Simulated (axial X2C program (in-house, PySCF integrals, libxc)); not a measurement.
# Relativistic diatomic calculation, with input and output: WCa

- system: WCa, single determinant with M_S = 2 and |Λ| = 0 (not the lowest found).
- method: PBE0, spin-free X2C-1e, W dyall-cv3z, Ca dyall-cv3z (cores contracted) (axial X2C program (in-house, PySCF integrals, libxc))

**Results in brief**

- outcome: converged
- bond length rₑ: 2.932 Å
- ωₑ: 176.5 cm⁻¹
- energy at the minimum: −16823.79610 hartree
- depth below the fragments: 0.75 eV
- largest ⟨S²⟩ along the curve: 7.02
- hardware: 1 thread of AMD EPYC (Zen 5), 24 GiB of memory available, shared host
- wall time: 14 s
- peak memory: 0.73 GiB

**Remarks**

⟨S²⟩ reaches 7.02 where a pure state of this multiplicity has 6.00, so the determinant is spin-contaminated. Caveats: 5 of the 10 points asked for were kept.

**The input**
```
{"zs": [74, 20], "q": 0, "bas": ["dyall-cv3z", "dyall-cv3z"], "levels": ["PBE0", "HF", "TPSSh"], "cc": true, "r0": 3.08, "thr": -1.0, "nmax": 90, "npts": 10, "nst": 2, "ntry": 6}
```

The line is the task of a batch: nuclear charges, charge, bases, the levels to run, a first guess of the distance and further settings. This report covers PBE0 without spin-orbit coupling. The log is that of the reference distance 2.992 Å, started from orbitals converged before.

Launched within a batch (the task file carries these settings):
```bash
python <driver script> task.json out
```

**The program's output**
```
spin-free X2C-1e  PBE0
basis functions 290  fitting functions 1234  grid points 5805
iter        total energy     max residual
   1     -16823.795868699     8.41e-06
   2     -16823.795868702     4.86e-06
converged
one-electron -23610.43595001  Coulomb 6889.64894724  exact exchange -89.74698163  xc functional -275.02066510  nuclear repulsion 261.75878080
```

**The points of the curve**

| R (Å) | E (hartree) | dipole (D; origin at the first atom, positive when the second is positive) | highest filled (eV) | lowest empty (eV) |
| --- | --- | --- | --- | --- |
| 2.812 | −16823.794978 | 1.87 | −3.75 | −2.21 |
| 2.902 | −16823.796039 | 2.07 | −3.77 | −2.26 |
| 2.992 | −16823.795869 | 2.28 | −3.79 | −2.31 |
| 3.097 | −16823.794518 | 2.53 | −3.81 | −2.37 |
| 3.201 | −16823.792259 | 2.77 | −3.83 | −2.43 |

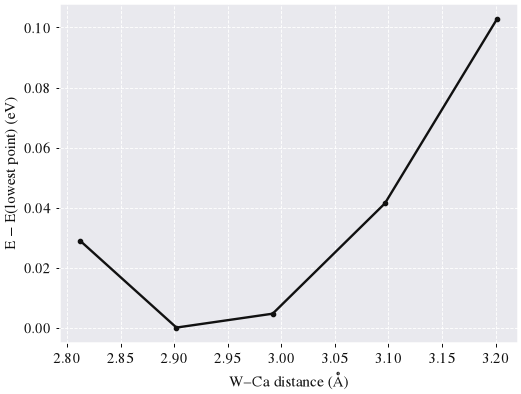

*Energy at 5 bond lengths, for one set of occupations held fixed; the line joins the points.*

A polynomial of degree 3 through 5 points gives rₑ = 2.932 Å, ωₑ = 176.5 cm⁻¹ and Bₑ = 0.05972 cm⁻¹. The minimum lies 0.75 eV below W + Ca, each computed as one determinant at the same level.

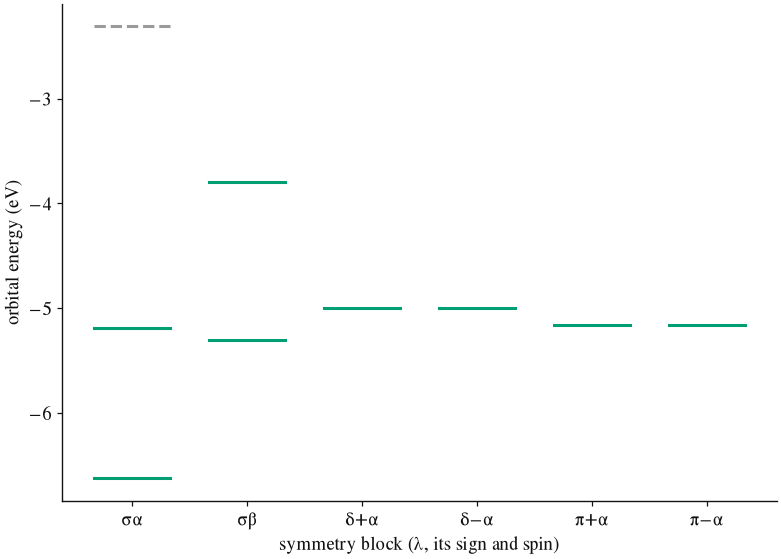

*Orbital energies near the frontier at 2.99 Å, filled (solid) and empty (dashed); a label such as π−α means λ = −1 and α spin.*

The highest filled orbital (σβ; 42 % Ca p, 22 % W s) lies at −3.79 eV, the lowest empty one (σα; 47 % Ca s, 25 % W p) at −2.31 eV.
